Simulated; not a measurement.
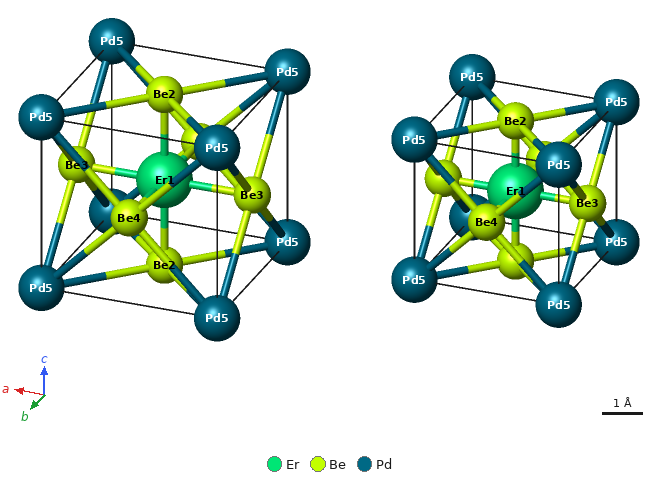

Two geometries of solid ErBe$_{3}$Pd (a generated structure, set up in Pm-3m) (coarse preliminary run), drawn at one scale. One is the start of a relaxation, the other its converged end. The picture is a ball-and-stick view of the cell of the calculation, seen from a free direction.

Computed with DFT PBE, scalar-relativistic, plane waves, PAW; 4f electrons in the core of a trivalent norm-conserving potential. Set-up: plane-wave cutoff 770 eV; k-point mesh 4 × 4 × 4; occupations gaussian; smearing width 0.1 eV; no spin polarisation; cell and atoms relaxed; force threshold 0.04 eV/Å; at most 70 steps.

Q: Which of the two is the end point?

A: The left one is the relaxed one. No atom moves by more than 0.005 Å relative to the cell. Cell: a = b = c 3.900 → 4.750 Å (+21.8 %). Volume +80.6 %. Among the contacts that change: Be2–Pd5 2.758 → 3.359 Å, Er1–Be2 1.950 → 2.375 Å. The space group stays Pm-3m (No. 221). After 6 accepted moves (8 points after the start) the energy has fallen by 727 meV per atom. All forces vanish by symmetry, so only the cell relaxes. The pressure goes from 39.81 to 0.19 GPa. The SCF was repeated twice at an unchanged geometry on a basis and grid sized afresh for the cell, which shifted the energy by 18.4 meV per atom at most. The run took 53 s on 1 thread of Intel(R) Xeon(R) Processor @ 2.50GHz (Skylake/Cascade Lake), with other jobs on the host, peak memory 0.46 GiB.

Limits of the set-up: the k-point mesh may be coarse for a cell with partly filled bands.
